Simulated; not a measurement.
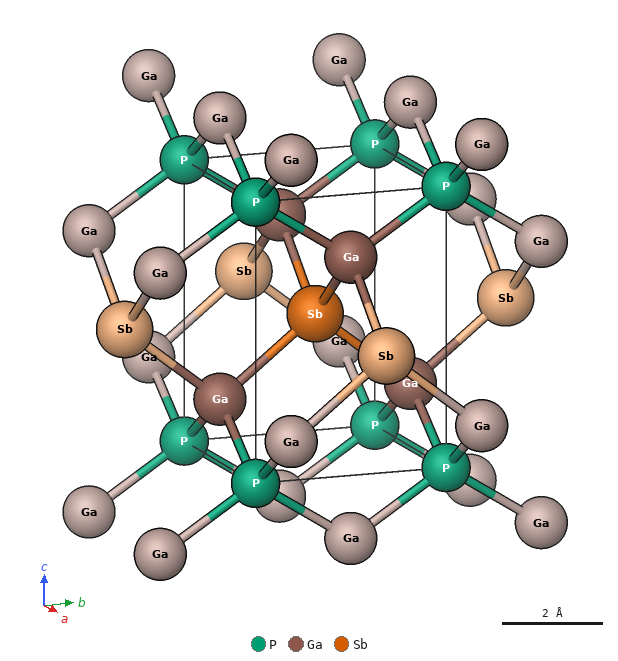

Shown here is a ball-and-stick view of the crystal, taken slightly off an axis. The frame is the conventional unit cell; atoms at its boundary are shown with their periodic copies. The bonded neighbours beyond the faces are included, in fainter colours.

Ga₂SbP, space group P-4m2 (No. 115), a = 4.09 Å, b = 4.09 Å, c = 5.80 Å, α = 90.00°, β = 90.00°, γ = 90.00°.

Theory: difference of finished runs, DFT, HSE06, plane waves, PAW. Numerical settings: plane-wave cutoff 420 eV.

> Is the electronic structure metallic or gapped?

A semiconductor at this level, with a gap of 0.86 eV.

Starting structure: a structure type filled with these elements by a generator (whether the compound takes this form wasn't checked). Earlier steps of the study may have refined or changed the cell and positions. It was run through an electronic-structure code as a DFT input.
